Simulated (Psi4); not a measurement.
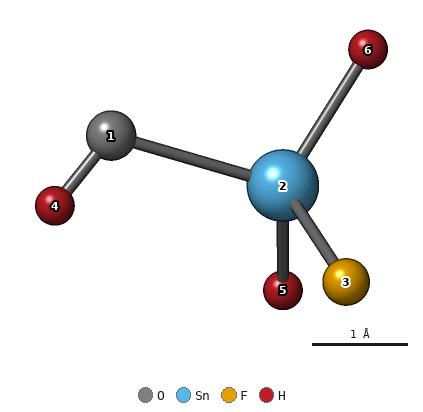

*The structure as given in the input (ball-and-stick view, seen at a tilt; atoms are numbered from 1 in the order of the input). Sticks mark near contacts.*

Bond lengths as drawn: F–Sn 1.92 Å, H–O 0.96 Å, H–Sn 1.69 to 1.70 Å and O–Sn 1.95 Å.

Single-point calculation of SnH3OF

System: SnH3OF, multiplicity 3, SMILES [OH][SnH2][F].
Method: SVWN5/def2-SVPD, UKS, core potentials def2 (Psi4 1.11).

The geometry is that of the parent species in another charge or spin state. The geometry comes from this level: PBE0-D4/def2-TZVP.

The input (calc.inp):
```
memory 2200 mb

molecule molecule1 {
  0 3
  O
  Sn 1 R2
  F 2 R3 1 A3
  H 1 R4 2 A4 3 D4
  H 2 R5 3 A5 1 D5
  H 2 R6 5 A6 3 D6

  R2 = 1.948363
  R3 = 1.921818
  A3 = 105.29803
  R4 = 0.960012
  A4 = 114.00826
  D4 = -61.06827
  R5 = 1.700645
  A5 = 104.31635
  D5 = -117.88762
  R6 = 1.691663
  A6 = 120.78172
  D6 = 120.89324
  symmetry c1
}

set basis def2-SVPD
set reference uks
set puream true
set e_convergence 1e-09
set d_convergence 1e-08
set scf_type pk
set dft_radial_points 99
set dft_spherical_points 590
set maxiter 100

energy_value = energy('scf', dft_functional={"name": "SVWN5", "x_functionals": {"LDA_X": {}}, "c_functionals": {"LDA_C_VWN": {}}})
```

Run on 1 thread of INTEL XEON PLATINUM @ 2.10GHz (Emerald Rapids), 24 GiB of memory available, shared host.

Run as:
```bash
psi4 calc.inp calc.out -n 1
```

What the program printed:
```
Psi4 1.11 release

   => Loading Basis Set <=

    Name: DEF2-SVPD
    Role: ORBITAL
    Keyword: BASIS

    !!!  WARNING: ECP capability is in beta. Please check occupations closely.  !!!

         ---------------------------------------------------------
                                   SCF
                              UKS Reference
                        1 Threads,   2098 MiB Core
         ---------------------------------------------------------

  ==> Geometry <==

    Molecular point group: c1
    Full point group: C1

    Geometry (in Angstrom), charge = 0, multiplicity = 3:

       Center              X                  Y                   Z               Mass
    ------------   -----------------  -----------------  -----------------  -----------------
         O           -0.004697766748     0.217649334392    -1.804114250209    15.994914619570
         SN          -0.004697766748     0.217649334392     0.144248749791   119.902201630000
         F           -0.004697766748    -1.636071909500     0.651300990757    18.998403162730
         H            0.762813291732    -0.206594270438    -2.194712738449     1.007825032230
         H            1.451765935173     0.826632335763     0.776741125280     1.007825032230
         H           -1.492565983256     0.873114807673     0.611514080425     1.007825032230

  Running in c1 symmetry.

  Rotational constants: A =      0.35940  B =      0.18687  C =      0.13243 [cm^-1]
  Rotational constants: A =  10774.39522  B =   5602.13583  C =   3970.25720 [MHz]
  Nuclear repulsion =  145.590411261386890

  Charge       = 0
  Multiplicity = 3
  Electrons    = 42
  Nalpha       = 22
  Nbeta        = 20

  ==> Algorithm <==

  SCF Algorithm Type is PK.
  DIIS enabled.
  MOM disabled.
  Fractional occupation disabled.
  Guess Type is SAD.
  Energy threshold   = 1.00e-09
  Density threshold  = 1.00e-08
  Integral threshold = 1.00e-12

  ==> Primary Basis <==

  Basis Set: DEF2-SVPD
    Blend: DEF2-SVPD
    Number of shells: 42
    Number of basis functions: 102
    Number of Cartesian functions: 109
    Spherical Harmonics?: true
    Max angular momentum: 2

  Core potential: DEF2-SVPD
    Number of shells: 4
    Number of ECP primitives: 18
    Number of ECP core electrons: 28
    Max angular momentum: 3

  ==> DFT Potential <==

   => LibXC <=

    Version 7.1.2

   => Composite Functional: SVWN5 <=

    Slater exchange
    Vosko, Wilk & Nusair (VWN5)

    Deriv               =              1
    GGA                 =          FALSE
    Meta                =          FALSE

    Exchange Hybrid     =          FALSE
    MP2 Hybrid          =          FALSE

   => Exchange Functionals <=

    1.0000         XC_LDA_X

   => Correlation Functionals <=

    1.0000     XC_LDA_C_VWN

   => LibXC Density Thresholds  <==

    XC_LDA_C_VWN:  1.00E-15
    XC_LDA_X:  1.00E-15

   => Molecular Quadrature <=

    Radial Scheme          =       TREUTLER
    Pruning Scheme         =           NONE
    Nuclear Scheme         =       TREUTLER

    Blocking Scheme        =         OCTREE
    BS radius alpha        =              1
    Pruning alpha          =              1
    Radial Points          =             99
    Spherical Points       =            590
    Total Points           =         337520
    Total Blocks           =           2491
    Max Points             =            256
    Max Functions          =            101
    Weights Tolerance      =       1.00E-15

  ==> Integral Setup <==

  Using in-core PK algorithm.
   Calculation information:
      Number of atoms:                   6
      Number of AO shells:              42
      Number of primitives:             73
      Number of atomic orbitals:       109
      Number of basis functions:       102

      Integral cutoff                 1.00e-12
      Number of threads:                 1

  Performing in-core PK
  Using 27599262 doubles for integral storage.
  We computed 399099 shell quartets total.
  Whereas there are 408156 unique shell quartets.

  ==> DiskJK: Disk-Based J/K Matrices <==

    J tasked:                  Yes
    K tasked:                   No
    wK tasked:                  No
    Memory [MiB]:             1358
    Schwarz Cutoff:          1E-12

  Cached 100.0% of DFT collocation blocks in 0.210 [GiB].

  Minimum eigenvalue in the overlap matrix is 6.3801980289E-04.
  Reciprocal condition number of the overlap matrix is 9.3689631631E-05.
    Using symmetric orthogonalization.

  ==> Pre-Iterations <==

  SCF Guess: Superposition of Atomic Densities via on-the-fly atomic UHF (no occupation information).

   -------------------------
    Irrep   Nso     Nmo
   -------------------------
     A        102     102
   -------------------------
    Total     102     102
   -------------------------

  ==> Iterations <==

                        Total Energy        Delta E     RMS |[F,P]|

   @UKS iter SAD:  -388.20800088179021   -3.88208e+02   0.00000e+00
   @UKS iter   1:  -388.85605912899655   -6.48058e-01   9.89534e-03 DIIS/ADIIS
   @UKS iter   2:  -384.81258286409764    4.04348e+00   2.51562e-02 DIIS/ADIIS
   @UKS iter   3:  -389.01053479129803   -4.19795e+00   7.00264e-03 DIIS/ADIIS
   @UKS iter   4:  -388.83313056856412    1.77404e-01   9.38697e-03 DIIS/ADIIS
   @UKS iter   5:  -389.26510480302989   -4.31974e-01   2.93614e-03 DIIS/ADIIS
   @UKS iter   6:  -389.27887076537689   -1.37660e-02   2.69837e-03 DIIS/ADIIS
   @UKS iter   7:  -389.30940889190600   -3.05381e-02   2.14181e-03 DIIS/ADIIS
   @UKS iter   8:  -389.33496031010083   -2.55514e-02   1.23995e-04 DIIS/ADIIS
   @UKS iter   9:  -389.33338819027387    1.57212e-03   4.82183e-04 DIIS/ADIIS
   @UKS iter  10:  -389.33477339092389   -1.38520e-03   2.27045e-04 DIIS/ADIIS
   @UKS iter  11:  -389.33496167769607   -1.88287e-04   1.60198e-04 DIIS/ADIIS
   @UKS iter  12:  -389.33508037556356   -1.18698e-04   8.06623e-05 DIIS
   @UKS iter  13:  -389.33512634864104   -4.59731e-05   1.44557e-05 DIIS
   @UKS iter  14:  -389.33512761375471   -1.26511e-06   3.98853e-06 DIIS
   @UKS iter  15:  -389.33512774124284   -1.27488e-07   1.28129e-06 DIIS
   @UKS iter  16:  -389.33512775140605   -1.01632e-08   7.31905e-07 DIIS
   @UKS iter  17:  -389.33512775522246   -3.81641e-09   4.30348e-08 DIIS
   @UKS iter  18:  -389.33512775523786   -1.54046e-11   3.92188e-08 DIIS
   @UKS iter  19:  -389.33512775524713   -9.26548e-12   1.75304e-08 DIIS
   @UKS iter  20:  -389.33512775524849   -1.36424e-12   2.32973e-09 DIIS
  Energy and wave function converged.

  ==> Post-Iterations <==

   Electrons on quadrature grid:
      Nalpha   =   21.9999997701 ; deviation = -2.299e-07
      Nbeta    =   20.0000001688 ; deviation = 1.688e-07
      Ntotal   =   41.9999999388 ; deviation = -6.117e-08

   @Spin Contamination Metric:   4.640488825E-03
   @S^2 Expected:                2.000000000E+00
   @S^2 Observed:                2.004640489E+00
   @S   Expected:                1.000000000E+00
   @S   Observed:                1.000000000E+00

    Orbital Energies [Eh]
    ---------------------

    Alpha Occupied:

       1A    -24.077556     2A    -18.669794     3A     -4.914433
       4A     -3.300212     5A     -3.298176     6A     -3.296628
       7A     -1.042524     8A     -0.997078     9A     -0.976809
      10A     -0.972698    11A     -0.970386    12A     -0.950792
      13A     -0.905131    14A     -0.536418    15A     -0.457145
      16A     -0.388966    17A     -0.378019    18A     -0.363159
      19A     -0.342544    20A     -0.332825    21A     -0.330858
      22A     -0.092255

    Alpha Virtual:

      23A     -0.067990    24A     -0.059134    25A     -0.009054
      26A      0.009374    27A      0.033026    28A      0.052406
      29A      0.067969    30A      0.078992    31A      0.093184
      32A      0.105820    33A      0.121231    34A      0.128580
      35A      0.151047    36A      0.157059    37A      0.166082
      38A      0.191497    39A      0.196149    40A      0.209296
      41A      0.226277    42A      0.243347    43A      0.253833
      44A      0.263038    45A      0.272270    46A      0.297971
      47A      0.305925    48A      0.330934    49A      0.345793
      50A      0.368696    51A      0.376954    52A      0.401003
      53A      0.430551    54A      0.439629    55A      0.462386
      56A      0.507668    57A      0.530236    58A      0.549666
      59A      0.565995    60A      0.575350    61A      0.600662
      62A      0.627896    63A      0.651784    64A      0.687537
      65A      0.710457    66A      0.781631    67A      0.794276
      68A      0.806787    69A      0.839588    70A      0.879260
      71A      0.977773    72A      1.067468    73A      1.226558
      74A      1.311972    75A      1.365953    76A      1.480048
      77A      1.561717    78A      1.574961    79A      1.591623
      80A      1.619702    81A      1.667297    82A      1.695267
      83A      1.745998    84A      1.787409    85A      1.825473
      86A      1.907834    87A      1.956969    88A      2.179725
      89A      2.704462    90A      2.727261    91A      2.876182
      92A      2.892347    93A      3.248744    94A      3.249747
      95A      3.277148    96A      3.294805    97A      3.310605
      98A      3.723898    99A     15.554796   100A     15.710596
     101A     15.836408   102A     52.081089

    Beta Occupied:

       1A    -24.070994     2A    -18.655115     3A     -4.912048
       4A     -3.297352     5A     -3.295830     6A     -3.294181
       7A     -1.033501     8A     -0.988804     9A     -0.971605
      10A     -0.968694    11A     -0.966772    12A     -0.943121
      13A     -0.885502    14A     -0.518688    15A     -0.437677
      16A     -0.366654    17A     -0.358637    18A     -0.347616
      19A     -0.320513    20A     -0.310208

    Beta Virtual:

      21A     -0.292553    22A     -0.064202    23A     -0.057428
      24A     -0.040524    25A      0.001384    26A      0.028733
      27A      0.044320    28A      0.061140    29A      0.078087
      30A      0.088538    31A      0.101705    32A      0.115762
      33A      0.128204    34A      0.138297    35A      0.163117
      36A      0.164319    37A      0.174721    38A      0.200310
      39A      0.210339    40A      0.220688    41A      0.235454
      42A      0.256389    43A      0.263986    44A      0.271829
      45A      0.284920    46A      0.308804    47A      0.314102
      48A      0.340247    49A      0.357771    50A      0.380876
      51A      0.388462    52A      0.409292    53A      0.439794
      54A      0.451277    55A      0.473146    56A      0.518412
      57A      0.541736    58A      0.562346    59A      0.573339
      60A      0.582985    61A      0.608871    62A      0.639414
      63A      0.667104    64A      0.701886    65A      0.721035
      66A      0.789113    67A      0.801955    68A      0.812861
      69A      0.874554    70A      0.917478    71A      0.993121
      72A      1.092989    73A      1.241627    74A      1.326608
      75A      1.374056    76A      1.504944    77A      1.594549
      78A      1.617411    79A      1.641118    80A      1.655807
      81A      1.685133    82A      1.731783    83A      1.762681
      84A      1.812992    85A      1.844960    86A      1.958210
      87A      1.981160    88A      2.193735    89A      2.737045
      90A      2.760325    91A      2.905188    92A      2.908531
      93A      3.258967    94A      3.259945    95A      3.289982
      96A      3.302760    97A      3.320739    98A      3.741090
      99A     15.559494   100A     15.715426   101A     15.840540
     102A     52.083563

    Final Occupation by Irrep:
              A
    DOCC [    20 ]
    SOCC [     2 ]
    NA   [    22 ]
    NB   [    20 ]

  @UKS Final Energy:  -389.33512775524849

   => Energetics <=

    Nuclear Repulsion Energy =            145.5904112613868904
    One-Electron Energy =                -910.3089099481624089
    Two-Electron Energy =                 411.9647063433658332
    DFT Exchange-Correlation Energy =     -36.5813354118388006
    Empirical Dispersion Energy =           0.0000000000000000
    VV10 Nonlocal Energy =                  0.0000000000000000
    Total Energy =                       -389.3351277552484930

  UHF NO Occupations:
  HONO-2 :   20  A 1.9987711
  HONO-1 :   21  A 1.0000000
  HONO-0 :   22  A 1.0000000
  LUNO+0 :   23  A 0.0012289
  LUNO+1 :   24  A 0.0007789
  LUNO+2 :   25  A 0.0001210
  LUNO+3 :   26  A 0.0000734

Computation Completed

Properties will be evaluated at   0.000000,   0.000000,   0.000000 [a0]

Properties computed using the SCF density matrix

 Multipole Moments:

 ------------------------------------------------------------------------------------
     Multipole            Electronic (a.u.)      Nuclear  (a.u.)        Total (a.u.)
 ------------------------------------------------------------------------------------

 L = 1.  Multiply by 2.5417464519 to convert [e a0] to [Debye]
 Dipole X            :         -0.6541139            1.0181851            0.3640711
 Dipole Y            :         13.4014717          -12.6649715            0.7365002
 Dipole Z            :         11.6778452          -11.7242202           -0.0463750
 Magnitude           :                                                    0.8228797

 ------------------------------------------------------------------------------------

	total time  =         20 seconds =       0.33 minutes

    Psi4 run time: 0:00:20.21
```

Key numbers:

- outcome: converged
- total energy: −389.335128 hartree
- basis functions: 102
- ⟨S²⟩: 2.005
- dipole moment: 2.09 D
- wall time: 21 s
- peak memory: 0.65 GiB
